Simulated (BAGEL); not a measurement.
# TiHCl3O (SMILES Cl[Ti](Cl)(Cl)O): B3LYP/def2-SVP (density fitting with qzvpp-jkfit)

What is the energy change on altering one bond length of TiHCl3O at B3LYP/def2-SVP (density fitting with qzvpp-jkfit)? 

The calculation is run with BAGEL 1.2.2.

7 further runs of the same task are left out: 6 that didn't finish, 1 set aside as unsound or not needed.

### 1 The system as given

TiHCl3O: 6 atoms, total charge 0, spin state singlet. SMILES: `Cl[Ti](Cl)(Cl)O`. The coordinates come from a PBE0-D4/def2-TZVP relaxation.

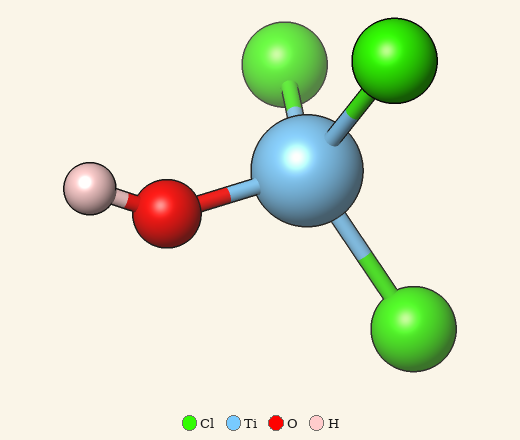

Viewed from a chosen angle; chlorine green, titanium blue, oxygen red, hydrogen pink.

### 2 A single-point energy at B3LYP/def2-SVP (density fitting with qzvpp-jkfit)

Input file input.json:

```json
{ "bagel": [

{
  "title": "molecule",
  "basis": "svp",
  "df_basis": "qzvpp-jkfit",
  "angstrom": "true",
  "geometry": [
    { "atom": "Cl", "xyz": [      -1.629250,      -0.831330,       1.360800 ] },
    { "atom": "Ti", "xyz": [      -0.080580,      -0.347470,      -0.093680 ] },
    { "atom": "Cl", "xyz": [       1.757320,      -1.362960,       0.488070 ] },
    { "atom": "Cl", "xyz": [      -0.693400,      -0.978720,      -2.087950 ] },
    { "atom": "O", "xyz": [       0.191890,       1.375840,      -0.087440 ] },
    { "atom": "H", "xyz": [       0.454040,       2.144630,       0.420190 ] }
  ]
},

{ "title": "ks", "xc_func": "b3lyp", "charge": 0 },

{ "title": "print", "file": "orbitals.molden", "orbitals": "true" }

]}
```

Command:

```console
$ BAGEL_NUM_THREADS=1 BAGEL input.json > input.out
```

Output:

```text
* using 1 threads per process

  ===============================================================
  ===============================================================

  *** Geometry ***

  { "atom" : "Cl", "xyz" : [     -3.078836,     -1.570986,      2.571539 ] },
  { "atom" : "Ti", "xyz" : [     -0.152274,     -0.656623,     -0.177030 ] },
  { "atom" : "Cl", "xyz" : [      3.320854,     -2.575621,      0.922319 ] },
  { "atom" : "Cl", "xyz" : [     -1.310336,     -1.849513,     -3.945654 ] },
  { "atom" : "O", "xyz" : [      0.362620,      2.599961,     -0.165238 ] },
  { "atom" : "H", "xyz" : [      0.858011,      4.052763,      0.794044 ] },

  Number of auxiliary basis functions:      743

  Since a DF basis is specified, we compute 2- and 3-index integrals:
    o Being stored without compression. Storage requirement is 0.064 GB

  Number of basis functions:      104
  Number of electrons      :       82

    * METHOD: MOLECULE                             0.36

  *** Kohn-Sham DFT ***

    * Removing 11834 points whose weight is below 1.00e-10
    * Grid points: 77602

  === Nuclear Repulsion ===
   537.7271692348

       - DIIS with orbital gradients will be used.

  === KS iteration (b3lyp / svp) ===
      0      -2245.77434307          0.14593409           0.38
      1      -2207.84668438          0.14605894           0.35
      2      -2211.24472278          0.19513237           0.36
      3      -2274.80044137          0.10258678           0.36
      4      -2302.49258792          0.05261086           0.35
      5      -2305.30351735          0.02022782           0.36
      6      -2305.01400138          0.03020030           0.35
      7      -2305.60250276          0.00317037           0.35
      8      -2305.60000636          0.00383126           0.34
      9      -2305.60974215          0.00065824           0.35
     10      -2305.61029485          0.00036423           0.35
     11      -2305.61042439          0.00006137           0.35
     12      -2305.61042803          0.00002998           0.34
     13      -2305.61042894          0.00001364           0.34
     14      -2305.61042910          0.00000120           0.34
     15      -2305.61042910          0.00000087           0.35
     16      -2305.61042910          0.00000039           0.36
     17      -2305.61042910          0.00000022           0.36
     18      -2305.61042910          0.00000005           0.34
     19      -2305.61042910          0.00000005           0.35
     20      -2305.61042910          0.00000001           0.35
    * SCF iteration converged.

    * Permanent dipole moment:
           (   -0.249871,    -0.958805,    -0.352888) a.u.

    * METHOD: KS                                   7.68

    * METHOD: PRINT                                0.01

  ===============================================================
```

Wall time 8.4 s (1 thread of AMD EPYC 9R45 (Zen 5), shared host); peak memory 0.48 GiB.

### 3 The distorted shape at the same level

Input file calc.json:

```json
{ "bagel" : [

{
  "title" : "molecule",
  "basis" : "svp",
  "df_basis" : "qzvpp-jkfit",
  "angstrom" : "true",
  "geometry" : [
    { "atom" : "Cl", "xyz" : [   -2.868195,   -1.218421,    2.524392 ] },
    { "atom" : "Ti", "xyz" : [   -0.080580,   -0.347470,   -0.093680 ] },
    { "atom" : "Cl", "xyz" : [    1.757320,   -1.362960,    0.488070 ] },
    { "atom" : "Cl", "xyz" : [   -0.693400,   -0.978720,   -2.087950 ] },
    { "atom" : "O", "xyz" : [    0.191890,    1.375840,   -0.087440 ] },
    { "atom" : "H", "xyz" : [    0.454040,    2.144630,    0.420190 ] }
  ]
},
{
  "title" : "ks",
  "xc_func" : "b3lyp"
},
{
  "title" : "print",
  "file" : "orbitals.molden",
  "orbitals" : "true"
}

]}
```

Command:

```console
$ BAGEL_NUM_THREADS=1 BAGEL calc.json > calc.out
```

Output:

```text
* using 1 threads per process

  ===============================================================
  ===============================================================

  *** Geometry ***

  { "atom" : "Cl", "xyz" : [     -5.420103,     -2.302482,      4.770410 ] },
  { "atom" : "Ti", "xyz" : [     -0.152274,     -0.656623,     -0.177030 ] },
  { "atom" : "Cl", "xyz" : [      3.320854,     -2.575621,      0.922319 ] },
  { "atom" : "Cl", "xyz" : [     -1.310336,     -1.849513,     -3.945654 ] },
  { "atom" : "O", "xyz" : [      0.362620,      2.599961,     -0.165238 ] },
  { "atom" : "H", "xyz" : [      0.858011,      4.052763,      0.794044 ] },

  Number of auxiliary basis functions:      743

  Since a DF basis is specified, we compute 2- and 3-index integrals:
    o Being stored without compression. Storage requirement is 0.064 GB

  Number of basis functions:      104
  Number of electrons      :       82

    * METHOD: MOLECULE                             0.35

  *** Kohn-Sham DFT ***

    * Removing 10432 points whose weight is below 1.00e-10
    * Grid points: 79004

  === Nuclear Repulsion ===
   463.5061709610

       - DIIS with orbital gradients will be used.

  === KS iteration (b3lyp / svp) ===
      0      -2224.44589447          0.14107111           0.39
      1      -2125.45590350          0.11964199           0.35
      2      -2037.87689808          0.11979917           0.34
      3      -2300.02343865          0.05891680           0.34
      4      -2298.63020691          0.09400189           0.35
      5      -2298.82329947          0.03844935           0.37
      6      -2304.71525463          0.02806806           0.35
      7      -2304.98584124          0.01971115           0.35
      8      -2294.37139906          0.06704699           0.34
      9      -2298.84333410          0.06957360           0.34
     10      -2305.44426699          0.00407284           0.34
     11      -2296.18424336          0.07335724           0.34
     12      -2295.43059942          0.06987444           0.34
     13      -2296.20359312          0.07387463           0.34
     14      -2295.94885249          0.07195726           0.34
     15      -2300.18011813          0.08012158           0.35
     16      -2165.39427484          0.11723643           0.36
     17      -2303.88816965          0.03193750           0.36
     18      -2294.48621658          0.12160841           0.36
     19      -2286.07491971          0.10916512           0.36
     20      -2287.20424059          0.10698815           0.36
     21      -2286.23297988          0.10821355           0.35
     22      -2297.10964114          0.11158486           0.35
     23      -2211.99866321          0.12090156           0.36
     24      -2267.08049401          0.13052659           0.36
     25      -2281.06786487          0.09595668           0.36
     26      -2285.49698772          0.06928510           0.36
     27      -2304.90827242          0.01896687           0.35
     28      -2283.54100211          0.12076520           0.36
     29      -2295.14063741          0.05385100           0.36
     30      -2300.48313130          0.05390930           0.36
     31      -2305.04061752          0.01816626           0.36
     32      -2305.38626069          0.00721599           0.36
     33      -2294.40046872          0.06329994           0.35
     34      -2295.10627857          0.06586217           0.36
     35      -2298.56740060          0.07989553           0.35
     36      -2305.37443997          0.01096168           0.36
     37      -2295.27961384          0.06606885           0.36
     38      -2305.11684439          0.02158633           0.36
     39      -2305.31620409          0.01201204           0.35
     40      -2305.42546082          0.00596746           0.35
     41      -2305.46452241          0.00145827           0.35
     42      -2305.46835043          0.00033589           0.35
     43      -2305.46850106          0.00019044           0.35
     44      -2305.46849872          0.00014212           0.35
     45      -2305.46853780          0.00006650           0.35
     46      -2305.46854274          0.00002131           0.33
     47      -2305.46854365          0.00000384           0.34
     48      -2305.46854368          0.00000329           0.34
     49      -2305.46854370          0.00000199           0.35
     50      -2305.46854371          0.00000090           0.36
     51      -2305.46854372          0.00000087           0.36
     52      -2305.46854369          0.00000455           0.35
     53      -2305.46854372          0.00000032           0.36
     54      -2305.46854372          0.00000014           0.36
     55      -2305.46854372          0.00000010           0.36
     56      -2305.46854372          0.00000010           0.37
     57      -2305.46854372          0.00000005           0.36
     58      -2305.46854372          0.00000002           0.35
     59      -2305.46854372          0.00000003           0.36
     60      -2305.46854372          0.00000001           0.36
     61      -2305.46854372          0.00000001           0.36
    * SCF iteration converged.

    * Permanent dipole moment:
           (   -1.928880,    -1.398339,     1.219059) a.u.

    * METHOD: KS                                  22.22

    * METHOD: PRINT                                0.01

  ===============================================================
```

It took 23 s on 1 thread of AMD EPYC 9R45 (Zen 5), shared host; peak memory 0.49 GiB.

### 4 Outcome

At B3LYP/def2-SVP (density fitting with qzvpp-jkfit):

| quantity | value |
| --- | --- |
| first shape: total energy | -2305.61043 Eh |
| first shape: dipole moment | 2.67 D |
| first shape: HOMO energy | -8.71 eV |
| first shape: LUMO energy | -3.34 eV |
| first shape: HOMO–LUMO gap | 5.37 eV |
| distorted shape: total energy | -2305.46854 Eh |
| distorted shape: dipole moment | 6.80 D |
| distorted shape: HOMO energy | -6.27 eV |
| distorted shape: LUMO energy | -5.04 eV |
| distorted shape: HOMO–LUMO gap | 1.23 eV |
| energy change with the Cl1–Ti2 bond stretched from 2.179 to 3.922 Å | 3.861 eV |

One bond (distorted shape) is far stretched, which a spin-restricted single reference describes badly; a broken-symmetry solution may lie lower. With the Cl1–Ti2 bond stretched from 2.179 to 3.922 Å the energy rises by 3.86 eV (89 kcal/mol). The first shape isn't relaxed at this level, so the change isn't measured from a minimum. A restricted reference can't describe the breaking bond well at this length.
